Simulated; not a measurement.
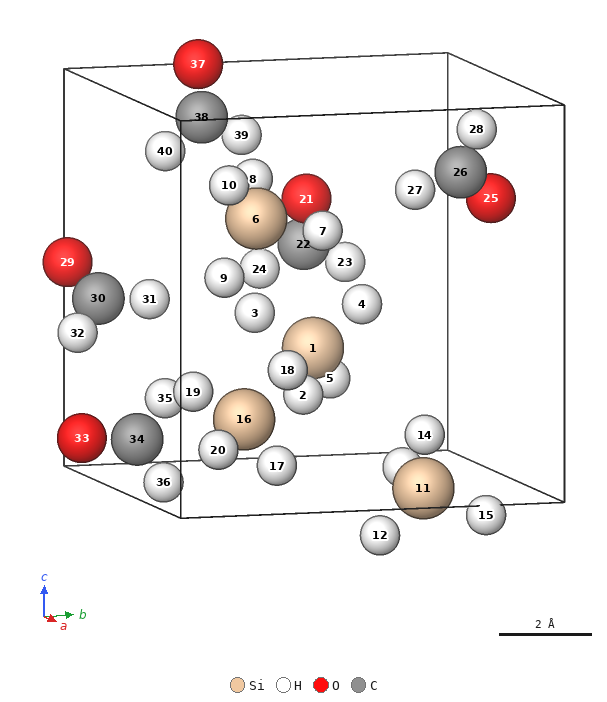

*The starting structure (spheres-only view of the cell of the calculation, seen slightly off an axis; atoms are numbered from 1 in the order of the input).*

**Run report: C5H26O5Si4, molecular dynamics (part 1 of 2)**

System: C5H26O5Si4 (disordered cell, 40 atoms in the cell).
Method: DFT PBE-D3(BJ), scalar-relativistic, plane waves, PAW, no spin polarisation.

It belongs to a series of runs on one base structure; here: dynamics from the start. Figures and captions count atoms from 1; the log counts them from 0 in places.

### Input
```yaml
crystal:
  lattice:
    - [8.763381, 0.0, 0.0]
    - [0.0, 8.763381, 0.0]
    - [0.0, 0.0, 8.763381]
  atoms:
    - { symbol: Si, position: [0.44773449, 0.5124881, 0.33577274] }
    - { symbol: H, position: [0.57246702, 0.44931576, 0.2372484] }
    - { symbol: H, position: [0.37388895, 0.38324949, 0.41964602] }
    - { symbol: H, position: [0.51452152, 0.6199777, 0.45033605] }
    - { symbol: H, position: [0.3311527, 0.5929281, 0.24050487] }
    - { symbol: Si, position: [0.68176144, 0.29358294, 0.70083314] }
    - { symbol: H, position: [0.76425778, 0.44128877, 0.67510516] }
    - { symbol: H, position: [0.53454536, 0.32922253, 0.78009263] }
    - { symbol: H, position: [0.65156924, 0.21988096, 0.55090288] }
    - { symbol: H, position: [0.77762826, 0.19353165, 0.80059137] }
    - { symbol: Si, position: [0.92820831, 0.65415427, 0.03996507] }
    - { symbol: H, position: [0.96776618, 0.52899183, -0.0683251] }
    - { symbol: H, position: [0.76016196, 0.65088975, 0.07077004] }
    - { symbol: H, position: [1.01211974, 0.63199409, 0.18662037] }
    - { symbol: H, position: [0.9692438, 0.80496541, -0.02812848] }
    - { symbol: Si, position: [0.88372359, 0.20046011, 0.22559072] }
    - { symbol: H, position: [0.83176747, 0.30163521, 0.09833215] }
    - { symbol: H, position: [0.94278865, 0.29633126, 0.35345867] }
    - { symbol: H, position: [0.7518723, 0.10786692, 0.28180873] }
    - { symbol: H, position: [1.0064986, 0.09627792, 0.16958513] }
    - { symbol: O, position: [0.15220844, 0.58557604, 0.66976882] }
    - { symbol: C, position: [0.08805666, 0.59794961, 0.54750905] }
    - { symbol: H, position: [0.06752095, 0.71209208, 0.4940771] }
    - { symbol: H, position: [0.04681581, 0.49532752, 0.48353008] }
    - { symbol: O, position: [0.54191349, 0.94742165, 0.70754612] }
    - { symbol: C, position: [0.60339767, 0.85032997, 0.78486701] }
    - { symbol: H, position: [0.61266996, 0.72841778, 0.7468] }
    - { symbol: H, position: [0.65538121, 0.87603929, 0.89823516] }
    - { symbol: O, position: [0.09674816, -0.02023426, 0.52674264] }
    - { symbol: C, position: [0.19853405, 0.02908852, 0.44666387] }
    - { symbol: H, position: [0.22956018, 0.15311222, 0.44432537] }
    - { symbol: H, position: [0.26900547, -0.04664117, 0.37279922] }
    - { symbol: O, position: [0.44801911, -0.08985372, 0.13283903] }
    - { symbol: C, position: [0.47822896, 0.04516808, 0.12821377] }
    - { symbol: H, position: [0.45471444, 0.12452009, 0.22557734] }
    - { symbol: H, position: [0.53297627, 0.0971101, 0.02520884] }
    - { symbol: O, position: [0.26888774, 0.26777303, 1.03605428] }
    - { symbol: C, position: [0.24943921, 0.2829341, 0.89931374] }
    - { symbol: H, position: [0.22156867, 0.39526436, 0.84676535] }
    - { symbol: H, position: [0.26136259, 0.18408323, 0.81969542] }
basis:
  ecutwfc: 420.0
kpoints:
  mp_grid: { grid: [1, 1, 1] }
hamiltonian:
  xc: pbe
  dispersion: d3bj
scf:
  occupations: { method: fermi_dirac, width: 0.02 }
  lower_state_search: "off"
md:
  timestep: 0.75
  n_steps: 150
  ensemble: nvt_langevin
  temperature: 400.0
  initial_velocities: maxwell_boltzmann
  seed: 149137
  friction: 0.02
```

Machine: 1 thread of Arm Neoverse V1, 24 GiB of memory available, shared host.

Command:
```bash
dft run input.yaml --threads 1 --pin off --max-ram 3072MiB --backend cpu --events-out ev --progress --plain --runs-dir out
```

### Output
```
Warning: md: disabling space-group detection — thermal motion breaks the input geometry's symmetry, so no spatial operation reduces the k-mesh or symmetrises the density; time reversal is kept, so that k and −k are solved as one point where they differ and the mesh holds both, and exact exchange and, on two spinor components, a DFT+U term hold to it where the run has them: on two components no moment then forms, and a state that bears one, which a typed moment (crystal.atoms[].spin; refused beside efield: under a hybrid functional) reaches, can lie lower, under hf by electronvolts; crystal.symmetry.detect: false (a key that needs symmetry detection or time reversal refuses this as the deck is read) with time_reversal: false beside it drops time reversal too
Engine: dft, aarch64-unknown-linux-gnu
Pseudopotentials: kind: paw
Pseudopotential: Si, paw, valence charge 4, recommended cutoff 420 eV (normal), Si.paw
Pseudopotential: H, paw, valence charge 1, recommended cutoff 420 eV (normal), H.paw
Pseudopotential: O, paw, valence charge 6, recommended cutoff 420 eV (normal), O.paw
Pseudopotential: C, paw, valence charge 4, recommended cutoff 420 eV (normal), C.paw
Functional definition: PBE
  parameter kappa = 0.804
  parameter beta = 0.06672455060314922
  exchange = pbe_x(kappa = kappa, mu = beta*pi^2/3)
  correlation = pbe_c(beta = beta)
Crystal: 40 atoms, lattice volume = 673.000 Å³
Basis set: ecut = 420 eV, 13205 PW (Γ), exchange–correlation on 120×120×120 points (8 copies of the dense FFT grid, shifted against one another)
Bands: 86, of which v1, the nominal top of the filled ones, is band 46 counted from 1 (45 counted from 0)
Symmetry: 1 space group operations
k-points: 1
Non-local potential: Si, projectors of the file, l = 0: 2, l = 1: 2, l = 2: 2
Non-local potential: H, projectors of the file, l = 0: 2, l = 1: 1
Non-local potential: O, projectors of the file, l = 0: 2, l = 1: 2, l = 2: 1
Non-local potential: C, projectors of the file, l = 0: 2, l = 1: 2, l = 2: 1
PAW form: soft (Blöchl's): semilocal exchange-correlation on the pseudo side does not see the compensation charge
PAW one-centre angular grid: Si, 110 points (default); XC on 64 Gauss nodes
PAW one-centre angular grid: H, 110 points (default); XC on 64 Gauss nodes
PAW one-centre angular grid: O, 110 points (default); XC on 64 Gauss nodes
PAW one-centre angular grid: C, 110 points (default); XC on 64 Gauss nodes
Initial density: superposition of atomic densities (neutral atoms: chi_scale 0, normalization atom), corrected by the library's trained network
Initial wavefunctions: pseudopotential atomic-orbital guess
Functional: x = pbe(κ = 0.804, μ = 0.2195149727645171), c = pbe(β = 0.06672455060314922)
SCF iter   1: F=—  HF=-7043.531593 eV  |F-HF|=—  |Δ(HF+E_count)|=         —  Δρ=4.82e-3  dr2=1.45e-1  ethr=1.77e-3  ⟨swp⟩=6.0  Hψ=412  notcnv=0  defer=19
preconditioner: auto → Resta (q_TF=auto, 1.958 Å⁻¹)  ε∞=2.3  [insulator: Δε(μ)=3.289 eV  Ē_g=11.475 eV  σ=0.020 eV  W_gap=1.00  n_scr=80 (ndim 8)  ℏωp=13.0 eV  f_vac=0.263  D(μ)=0.00/eV (n_scr^D=0)  ε∞_Penn≈2.3  vacuum switching on, ρ_ref=9.5e-3 e/Å³]
SCF iter   2: F=—  HF=-7043.499504 eV  |F-HF|=—  |Δ(HF+E_count)|=   3.21e-2  Δρ=2.42e-3  dr2=3.15e-2  ethr=1.58e-4  ⟨swp⟩=2.0  Hψ=119  notcnv=0  defer=35
SCF iter   3: F=—  HF=-7043.495566 eV  |F-HF|=—  |Δ(HF+E_count)|=   3.94e-3  Δρ=1.49e-3  dr2=1.46e-2  ethr=3.42e-5  ⟨swp⟩=2.0  Hψ=102  notcnv=0  defer=35
SCF iter   4: F=—  HF=-7043.492711 eV  |F-HF|=—  |Δ(HF+E_count)|=   2.86e-3  Δρ=4.01e-4  dr2=9.20e-4  ethr=1.59e-5  ⟨swp⟩=2.0  Hψ=102  notcnv=0  defer=35
SCF iter   5: F=—  HF=-7043.492750 eV  |F-HF|=—  |Δ(HF+E_count)|=   3.96e-5  Δρ=9.50e-5  dr2=5.42e-5  ethr=1.00e-6  ⟨swp⟩=2.0  Hψ=95  notcnv=0  defer=35
SCF iter   6: F=—  HF=-7043.492605 eV  |F-HF|=—  |Δ(HF+E_count)|=   1.46e-4  Δρ=5.38e-5  dr2=1.72e-5  ethr=5.89e-8  ⟨swp⟩=2.0  Hψ=96  notcnv=0  defer=35
SCF iter   7: F=—  HF=-7043.492567 eV  |F-HF|=—  |Δ(HF+E_count)|=   3.71e-5  Δρ=2.03e-5  dr2=2.28e-6  ethr=1.86e-8  ⟨swp⟩=2.0  Hψ=96  notcnv=0  defer=35
SCF iter   8: F=—  HF=-7043.492567 eV  |F-HF|=—  |Δ(HF+E_count)|=   6.43e-8  Δρ=4.26e-6  dr2=9.42e-8  ethr=2.48e-9  ⟨swp⟩=2.0  Hψ=96  notcnv=0  defer=35
SCF iter   9: F=-7043.492567 eV  HF=-7043.492567 eV  |F-HF|=1.07e-9  |Δ(HF+E_count)|=   6.42e-8  Δρ=1.34e-6  dr2=1.03e-8  ethr=4.35e-11  ⟨swp⟩=4.0  Hψ=223  notcnv=0
SCF 1 converged in 9 iterations: F = -7043.492567 eV  dr2 = 1.03e-8
  greatest PAW one-centre occupation: 0.879 electrons in one spin orbital (limit 2), on the O atom at site 28 (counted from 0), in its partial waves of l = 0
md step     0: t =     0.00 fs  T =   390.0 K  F+E_penalty+E_count = -7043.49256744 eV  E_kin = 2.016456 eV  (9 SCF iters)
Initial density: handed on by an earlier stage of this run
Initial wavefunctions: those handed on with the density
iter 1 solved again at ethr=4.42e-5 eV; its pass at ethr=3.10e-3 eV (dr2=4.07e-2 eV) is discarded
SCF iter   1: F=—  HF=-7043.446048 eV  |F-HF|=—  |Δ(HF+E_count)|=         —  Δρ=3.37e-3  dr2=4.21e-2  ethr=4.42e-5  ⟨swp⟩=8.0  Hψ=451  notcnv=0
preconditioner: auto → Resta (q_TF=auto, 1.958 Å⁻¹)  ε∞=2.3  [insulator: Δε(μ)=3.157 eV  Ē_g=11.424 eV  σ=0.020 eV  W_gap=1.00  n_scr=80 (ndim 8)  ℏωp=13.0 eV  f_vac=0.258  D(μ)=0.00/eV (n_scr^D=0)  ε∞_Penn≈2.3]
SCF iter   2: F=—  HF=-7043.437850 eV  |F-HF|=—  |Δ(HF+E_count)|=   8.20e-3  Δρ=1.62e-3  dr2=9.42e-3  ethr=4.42e-5  ⟨swp⟩=2.0  Hψ=153  notcnv=0
SCF iter   3: F=—  HF=-7043.437506 eV  |F-HF|=—  |Δ(HF+E_count)|=   3.44e-4  Δρ=1.11e-3  dr2=7.02e-3  ethr=1.02e-5  ⟨swp⟩=2.0  Hψ=171  notcnv=0
SCF iter   4: F=—  HF=-7043.436055 eV  |F-HF|=—  |Δ(HF+E_count)|=   1.45e-3  Δρ=1.07e-4  dr2=7.12e-5  ethr=7.63e-6  ⟨swp⟩=2.0  Hψ=134  notcnv=0
SCF iter   5: F=—  HF=-7043.435878 eV  |F-HF|=—  |Δ(HF+E_count)|=   1.77e-4  Δρ=3.79e-5  dr2=1.05e-5  ethr=7.74e-8  ⟨swp⟩=2.0  Hψ=132  notcnv=0
SCF iter   6: F=—  HF=-7043.435836 eV  |F-HF|=—  |Δ(HF+E_count)|=   4.15e-5  Δρ=3.09e-5  dr2=6.08e-6  ethr=1.14e-8  ⟨swp⟩=2.0  Hψ=129  notcnv=0
SCF iter   7: F=—  HF=-7043.435835 eV  |F-HF|=—  |Δ(HF+E_count)|=   8.42e-7  Δρ=6.39e-6  dr2=3.32e-7  ethr=6.61e-9  ⟨swp⟩=2.0  Hψ=128  notcnv=0
SCF iter   8: F=-7043.435835 eV  HF=-7043.435835 eV  |F-HF|=1.96e-9  |Δ(HF+E_count)|=   1.06e-7  Δρ=1.51e-6  dr2=1.97e-8  ethr=4.35e-11  ⟨swp⟩=3.0  Hψ=290  notcnv=0
SCF 2 converged in 8 iterations: F = -7043.435835 eV  dr2 = 1.97e-8
  greatest PAW one-centre occupation: 0.880 electrons in one spin orbital (limit 2), on the O atom at site 28 (counted from 0), in its partial waves of l = 0
md step     1: t =     0.75 fs  T =   378.2 K  F+E_penalty+E_count = -7043.43583540 eV  E_kin = 1.955555 eV  (8 SCF iters, 3 dispersion substeps)
[... from here on the SCF iterations and repeated set-up lines of each step are left out, up to the last step ...]
md step     2: t =     1.50 fs  T =   348.2 K  F+E_penalty+E_count = -7043.27375386 eV  E_kin = 1.800408 eV  (8 SCF iters, 3 dispersion substeps)
md step     3: t =     2.25 fs  T =   325.3 K  F+E_penalty+E_count = -7043.07083852 eV  E_kin = 1.682135 eV  (8 SCF iters, 3 dispersion substeps)
md step     4: t =     3.00 fs  T =   294.9 K  F+E_penalty+E_count = -7042.90332968 eV  E_kin = 1.525001 eV  (8 SCF iters, 3 dispersion substeps)
md step     5: t =     3.75 fs  T =   272.4 K  F+E_penalty+E_count = -7042.80913418 eV  E_kin = 1.408189 eV  (7 SCF iters, 3 dispersion substeps)
md step     6: t =     4.50 fs  T =   285.0 K  F+E_penalty+E_count = -7042.77547368 eV  E_kin = 1.473585 eV  (7 SCF iters, 3 dispersion substeps)
md step     7: t =     5.25 fs  T =   278.3 K  F+E_penalty+E_count = -7042.78468461 eV  E_kin = 1.439054 eV  (7 SCF iters, 3 dispersion substeps)
md step     8: t =     6.00 fs  T =   268.1 K  F+E_penalty+E_count = -7042.80732076 eV  E_kin = 1.386043 eV  (7 SCF iters, 3 dispersion substeps)
md step     9: t =     6.75 fs  T =   286.7 K  F+E_penalty+E_count = -7042.82539361 eV  E_kin = 1.482550 eV  (7 SCF iters, 3 dispersion substeps)
md step    10: t =     7.50 fs  T =   294.8 K  F+E_penalty+E_count = -7042.84455413 eV  E_kin = 1.524219 eV  (8 SCF iters, 3 dispersion substeps)
md step    11: t =     8.25 fs  T =   305.7 K  F+E_penalty+E_count = -7042.86593161 eV  E_kin = 1.580453 eV  (6 SCF iters, 3 dispersion substeps)
md step    12: t =     9.00 fs  T =   321.4 K  F+E_penalty+E_count = -7042.87802351 eV  E_kin = 1.661513 eV  (7 SCF iters, 3 dispersion substeps)
md step    13: t =     9.75 fs  T =   324.7 K  F+E_penalty+E_count = -7042.85726708 eV  E_kin = 1.678746 eV  (7 SCF iters, 3 dispersion substeps)
md step    14: t =    10.50 fs  T =   316.0 K  F+E_penalty+E_count = -7042.80478364 eV  E_kin = 1.633971 eV  (7 SCF iters, 3 dispersion substeps)
md step    15: t =    11.25 fs  T =   309.2 K  F+E_penalty+E_count = -7042.73950853 eV  E_kin = 1.598495 eV  (7 SCF iters, 3 dispersion substeps)
md step    16: t =    12.00 fs  T =   302.6 K  F+E_penalty+E_count = -7042.67380957 eV  E_kin = 1.564615 eV  (7 SCF iters, 3 dispersion substeps)
md step    17: t =    12.75 fs  T =   291.7 K  F+E_penalty+E_count = -7042.62882989 eV  E_kin = 1.508014 eV  (7 SCF iters, 3 dispersion substeps)
md step    18: t =    13.50 fs  T =   294.0 K  F+E_penalty+E_count = -7042.63232253 eV  E_kin = 1.520146 eV  (8 SCF iters, 3 dispersion substeps)
md step    19: t =    14.25 fs  T =   298.9 K  F+E_penalty+E_count = -7042.68874609 eV  E_kin = 1.545319 eV  (7 SCF iters, 3 dispersion substeps)
md step    20: t =    15.00 fs  T =   319.3 K  F+E_penalty+E_count = -7042.76531263 eV  E_kin = 1.650658 eV  (9 SCF iters, 3 dispersion substeps)
md step    21: t =    15.75 fs  T =   319.8 K  F+E_penalty+E_count = -7042.82525729 eV  E_kin = 1.653498 eV  (8 SCF iters, 3 dispersion substeps)
md step    22: t =    16.50 fs  T =   320.9 K  F+E_penalty+E_count = -7042.86104054 eV  E_kin = 1.659125 eV  (8 SCF iters, 3 dispersion substeps)
md step    23: t =    17.25 fs  T =   314.2 K  F+E_penalty+E_count = -7042.85372763 eV  E_kin = 1.624328 eV  (7 SCF iters, 3 dispersion substeps)
md step    24: t =    18.00 fs  T =   310.7 K  F+E_penalty+E_count = -7042.79449457 eV  E_kin = 1.606624 eV  (7 SCF iters, 3 dispersion substeps)
md step    25: t =    18.75 fs  T =   292.4 K  F+E_penalty+E_count = -7042.71474520 eV  E_kin = 1.511600 eV  (7 SCF iters, 3 dispersion substeps)
md step    26: t =    19.50 fs  T =   282.3 K  F+E_penalty+E_count = -7042.65949879 eV  E_kin = 1.459608 eV  (7 SCF iters, 3 dispersion substeps)
md step    27: t =    20.25 fs  T =   286.2 K  F+E_penalty+E_count = -7042.65447248 eV  E_kin = 1.479567 eV  (7 SCF iters, 3 dispersion substeps)
md step    28: t =    21.00 fs  T =   306.7 K  F+E_penalty+E_count = -7042.69255843 eV  E_kin = 1.585724 eV  (7 SCF iters, 3 dispersion substeps)
md step    29: t =    21.75 fs  T =   314.6 K  F+E_penalty+E_count = -7042.75187185 eV  E_kin = 1.626798 eV  (7 SCF iters, 3 dispersion substeps)
md step    30: t =    22.50 fs  T =   325.6 K  F+E_penalty+E_count = -7042.79752541 eV  E_kin = 1.683509 eV  (9 SCF iters, 3 dispersion substeps)
md step    31: t =    23.25 fs  T =   327.5 K  F+E_penalty+E_count = -7042.78995622 eV  E_kin = 1.693348 eV  (7 SCF iters, 3 dispersion substeps)
md step    32: t =    24.00 fs  T =   324.4 K  F+E_penalty+E_count = -7042.72860931 eV  E_kin = 1.677236 eV  (7 SCF iters, 3 dispersion substeps)
md step    33: t =    24.75 fs  T =   302.1 K  F+E_penalty+E_count = -7042.65645351 eV  E_kin = 1.562212 eV  (7 SCF iters, 3 dispersion substeps)
md step    34: t =    25.50 fs  T =   300.0 K  F+E_penalty+E_count = -7042.61802197 eV  E_kin = 1.551340 eV  (7 SCF iters, 3 dispersion substeps)
md step    35: t =    26.25 fs  T =   295.8 K  F+E_penalty+E_count = -7042.60582244 eV  E_kin = 1.529200 eV  (6 SCF iters, 3 dispersion substeps)
md step    36: t =    27.00 fs  T =   319.3 K  F+E_penalty+E_count = -7042.59140028 eV  E_kin = 1.651136 eV  (7 SCF iters, 3 dispersion substeps)
md step    37: t =    27.75 fs  T =   317.5 K  F+E_penalty+E_count = -7042.57751096 eV  E_kin = 1.641615 eV  (8 SCF iters, 3 dispersion substeps)
md step    38: t =    28.50 fs  T =   302.8 K  F+E_penalty+E_count = -7042.58430772 eV  E_kin = 1.565653 eV  (7 SCF iters, 3 dispersion substeps)
md step    39: t =    29.25 fs  T =   316.3 K  F+E_penalty+E_count = -7042.60520617 eV  E_kin = 1.635598 eV  (7 SCF iters, 3 dispersion substeps)
md step    40: t =    30.00 fs  T =   321.4 K  F+E_penalty+E_count = -7042.60786817 eV  E_kin = 1.661832 eV  (8 SCF iters, 3 dispersion substeps)
md step    41: t =    30.75 fs  T =   338.2 K  F+E_penalty+E_count = -7042.57627164 eV  E_kin = 1.748781 eV  (7 SCF iters, 3 dispersion substeps)
md step    42: t =    31.50 fs  T =   329.1 K  F+E_penalty+E_count = -7042.52117095 eV  E_kin = 1.701768 eV  (7 SCF iters, 3 dispersion substeps)
```

Timing: the PBE-D3(BJ) dynamics run behind this (40 atoms in its input) took 9.3 min (wall time) on one thread of Arm Neoverse V1. The machine was shared, and the program was a development build.
